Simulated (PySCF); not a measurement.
**Single-point calculation of O$_{3}$**

- system: O$_{3}$
- method: TPSS/def2-TZVPP, RKS (PySCF 2.14.0)

A bond length was changed on purpose from its optimised value. The run did not end well.

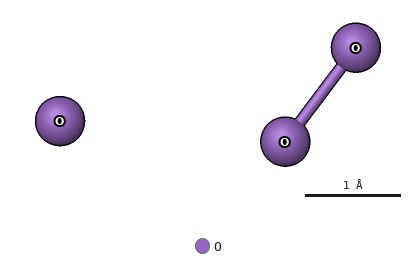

Fig. 1: The structure (ball-and-stick view, seen at a tilt). Sticks are drawn by distance; a stretched bond gets none, so the picture shows separate pieces. Bond lengths as drawn: O–O 1.24 Å.

The input (calc.py):
```python
from pyscf import gto, dft

molecule = gto.Mole()
molecule.atom = '''
O      2.490258    -3.668418     0.979524
O      0.453890    -3.255890    -0.095541
O     -1.171252     1.612881    -0.472621
'''
molecule.unit = 'bohr'
molecule.charge = 0
molecule.basis = 'def2-tzvpp'
molecule.verbose = 3
molecule.max_memory = 1860
molecule.build()

myscf = dft.RKS(molecule)
myscf.xc = 'tpss'
myscf.grids.level = 5
myscf.conv_tol = 1e-10
myscf.kernel()
if not myscf.converged:
    myscf = myscf.newton().run(myscf.mo_coeff, myscf.mo_occ)

e_final = myscf.e_tot
print('Final energy', e_final)
```

Machine: 1 thread of Arm Neoverse V1, 24 GiB of memory available, shared host.

Command:
```bash
OMP_NUM_THREADS=1 python calc.py
```

Log:
```
SCF not converged.
SCF energy = -223.497143129921
```

What the run reported:

| quantity | value |
| --- | --- |
| outcome | stopped at the time limit |
| basis functions | 93 |
| wall time | 2.5 min |
| peak memory | 0.63 GiB |

Diagnosis:

The run was cut off by its time limit, so the output is incomplete.
